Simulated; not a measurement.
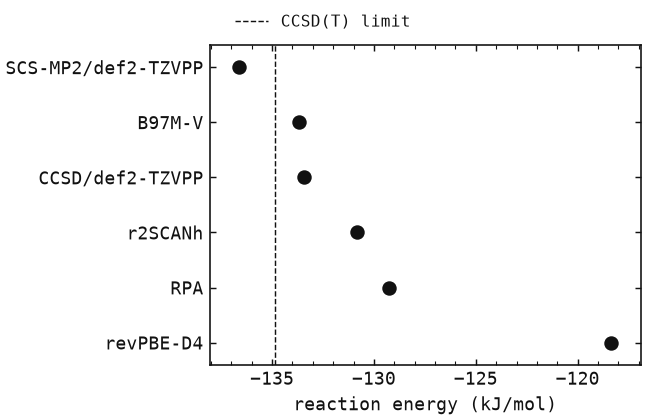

Electronic reaction energy of C₂H₇FSSi (C[SiH](S)CF) + CH₃FO₂ (OC(O)F) → CH₆OSSi (C[SiH](O)S) + C₂H₄F₂O (OC(F)CF) (SMILES in brackets) at several levels (functionals in def2-TZVPP unless a basis is named), isolated molecules at PBE0-D4 triple-zeta geometries, minima by their frequencies, no zero-point or thermal terms. The line is frozen-core CCSD(T) at the basis limit (MP2 extrapolated from triple and quadruple zeta, plus CCSD(T) less MP2 in a smaller set). RPA holds a correlation term that converges slowly with the basis, so part of the distance to the limit is basis error. No dispersion term is added to r2SCANh. The distance of SCS-MP2/def2-TZVPP and CCSD/def2-TZVPP to the limit includes basis error.

> Which level comes closest to the line (CCSD(T) limit), and which misses most?

Closest B97M-V (−133.7 kJ/mol), against −134.8 kJ/mol; farthest revPBE-D4 (−118.4 kJ/mol).

> Give the values.

```
             level  kJ/mol  less CCSD(T) limit
SCS-MP2/def2-TZVPP  −136.6                −1.8
            B97M-V  −133.7                 1.1
   CCSD/def2-TZVPP  −133.4                 1.4
           r2SCANh  −130.8                 4.0
               RPA  −129.3                 5.6
         revPBE-D4  −118.4                16.5
     CCSD(T) limit  −134.8                 0.0
```

Caveats: one conformer of each flexible molecule.
